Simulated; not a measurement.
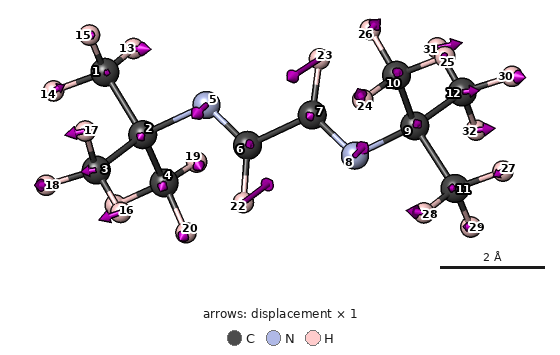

A relaxation of C$_{10}$H$_{20}$N$_{2}$ (coarse preliminary run). The starting structure is drawn; purple arrows show the displacements, at their true length. The two geometries are superimposed by the best rigid fit.

The picture is a ball-and-stick view, seen from a free direction.

The start comes from a force field.

Theory: RKS PBE-D4/def2-SVP. Settings: force threshold 0.03 eV/Å; at most 200 steps.

### Which element moves most?

Hydrogen: up to 1.30 Å, against 0.62 Å for nitrogen.

### Describe the change and its energy.

An H atom moves most after the best rigid fit: 1.30 Å. By element the largest moves are H 1.30 Å, N 0.62 Å, C 0.36 Å. Near-neighbour distances that change, for instance: C–H 1.186 → 1.109 Å, C–H 1.041 → 1.109 Å, C–C 1.522 → 1.472 Å, C–C 1.500 → 1.538 Å. Among the angles between lasting bonds that change: H–C–H 98.4° → 107.5°, C–C–N 108.1° → 115.9°, H–C–H 100.8° → 108.3°. Among other motions, groups turn about C–N by about 60°, C–N by about 60°. The energy falls by 0.920 eV in 17 accepted moves (21 points after the start). Largest force component: 4.3 eV/Å at the start, 0.0094 eV/Å at the end. The line search rejected the trial steps at points 6, 10, 14, 17 of the run, counted from 0.

Timing: the run behind this (32 atoms in its input) needed 24 s on one NVIDIA H100 GPU, with 11 threads of AMD EPYC 7R13. The command was `dft run in.yaml --threads 11 --pin off --events-out ev --progress --plain --max-ram 174080MiB --backend cuda --devices 0, --max-vram 75GiB`. The host was shared, and the program was a development build.
